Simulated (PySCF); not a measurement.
## Atomic calculation for V⁻

- system: V⁻, configuration 1s2 2s2 2p6 3s2 3p6 3d4 4s2, multiplicity 5.
- method: unrestricted PBE0, aug-cc-pwCVTZ-DK, spin-free X2C-1e, Gaussian nucleus (PySCF)

**The input**
```python
from pyscf import gto, scf, dft, mp, cc
import basis_set_exchange as bse
mol = gto.M(atom="V 0 0 0", charge=-1, spin=4, symmetry="D2h",
            basis=gto.basis.parse(bse.get_basis("aug-cc-pwCVTZ-DK", elements=["V"], fmt="nwchem", header=False)),
            nucmod="G")
mf = dft.UKS(mol, xc="PBE0").sfx2c1e()
mf.irrep_nelec = {'Ag': (5, 4), 'B1g': (1, 0), 'B2g': (1, 0), 'B3g': (1, 0), 'B1u': (2, 2), 'B2u': (2, 2), 'B3u': (2, 2)}
mf.kernel()
```

The script is an equivalent of what the driver set up; the driver started from orbitals of its own, so the log can be shorter than this script's would be, and it computed the properties (radii, ⟨L²⟩, response) afterwards. It held the occupations shell by shell, which the script's counts by irreducible representation don't always enforce.

Launched within a batch (the task file carries these settings):
```bash
OMP_NUM_THREADS=1 python <driver script> TASK.json OUT
```

**Log (extracts)**
```
damping factor = 0
level_shift factor = 0
DIIS = <class 'pyscf.scf.diis.CDIIS'>
diis_start_cycle = 1
diis_space = 10
diis_damp = 0
SCF conv_tol = 1e-09
SCF conv_tol_grad = None
number electrons alpha = 14  beta = 10
XC functionals = PBE0
    C. Adamo and V. Barone.,  J. Chem. Phys. 110, 6158 (1999)
    M. Ernzerhof and G. E. Scuseria.,  J. Chem. Phys. 110, 5029 (1999)
cycle= 1 E= -949.003940585503  delta_E= -0.0195  |g|= 0.0419  |ddm|= 2.89
cycle= 2 E= -949.004804155151  delta_E= -0.000864  |g|= 0.0533  |ddm|= 0.887
cycle= 3 E= -949.005839972166  delta_E= -0.00104  |g|= 0.0171  |ddm|= 0.124
cycle= 4 E= -949.006150045845  delta_E= -0.00031  |g|= 0.00276  |ddm|= 0.274
cycle= 5 E= -949.006210872351  delta_E= -6.08e-05  |g|= 0.000618  |ddm|= 0.143
cycle= 6 E= -949.006213342753  delta_E= -2.47e-06  |g|= 0.000239  |ddm|= 0.0218
cycle= 7 E= -949.006213414148  delta_E= -7.14e-08  |g|= 0.00013  |ddm|= 0.00217
cycle= 8 E= -949.006213424778  delta_E= -1.06e-08  |g|= 8.03e-06  |ddm|= 0.000785
cycle= 9 E= -949.006213425075  delta_E= -2.97e-10  |g|= 2.05e-06  |ddm|= 0.000251
converged SCF energy = -949.006213425075  <S^2> = 6.0750764  2S+1 = 5.0299409
```

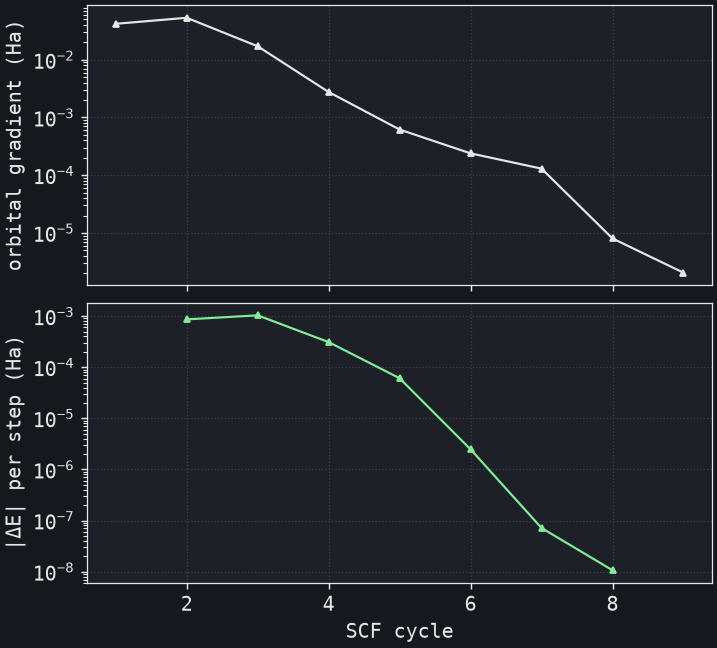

Convergence: orbital gradient and change of the energy from step to step (the smallest changes aren't drawn) against the SCF cycle. The residual falls almost steadily, with no more than small rises or pauses. It goes from 0.042 to 2.0×10⁻⁶ in 9 steps.

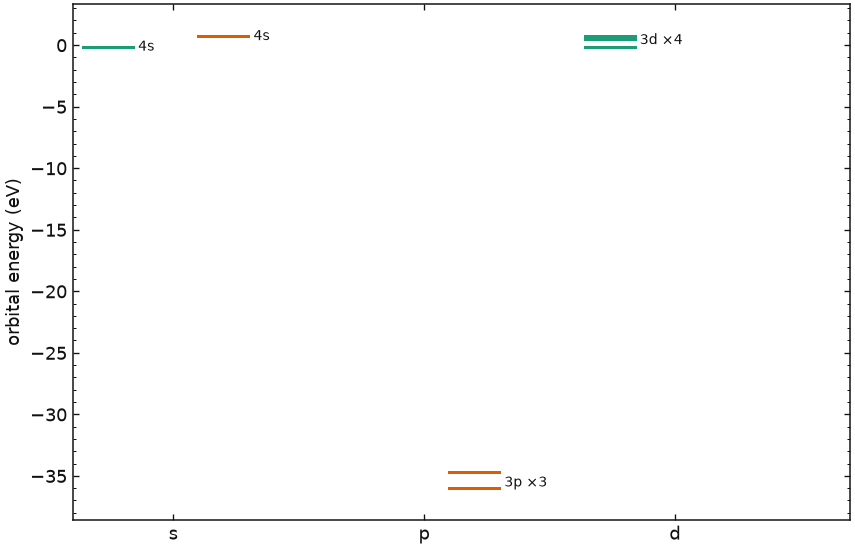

Orbital energies of the mean field, from the top down to −36.0 eV, by angular momentum, α spin at the left of each column and β at the right; ×n counts the orbitals under one label. The highest filled orbital is 3d α at 0.740 eV, the lowest empty one p β at 2.28 eV. A filled level above zero isn't a property of the atom (see the remarks).

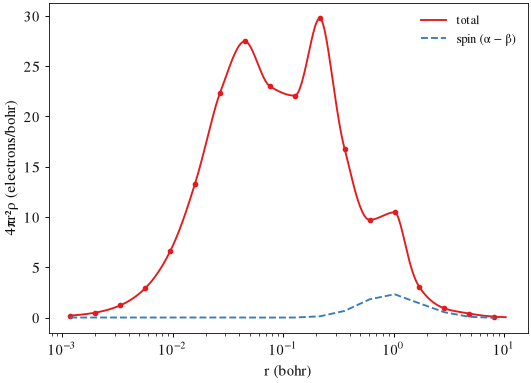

Spherically averaged radial density 4πr²ρ of the mean field and its spin part; markers are the stored points, which are sparse, and the line is a monotone interpolation between them. The largest stored value is 29.7 electrons/bohr at r = 0.21 bohr. Root-mean-square radii of the shells: 2p 0.304, 2s 0.334, 3s 1.03, 3p 1.12, 3d 2.05, 4s 5.32 bohr. That of 3d and 4s is set by the basis, since the level lies above zero.

**Summary**

- outcome: converged; a filled orbital lies above zero
- total energy: −949.006213 hartree
- ⟨S²⟩: 6.075
- ⟨L²⟩: 6.03
- SCF iterations: 9
- hardware: 1 CPU thread, shared host
- CPU time: 5.8 s (integrals apart)

**Remarks**

The highest filled orbital (3d, 0.740 eV) lies above zero. That is common for anions, where the functional's self-interaction leaves the outer electrons unbound; only the finite basis holds them, so such levels depend on it.
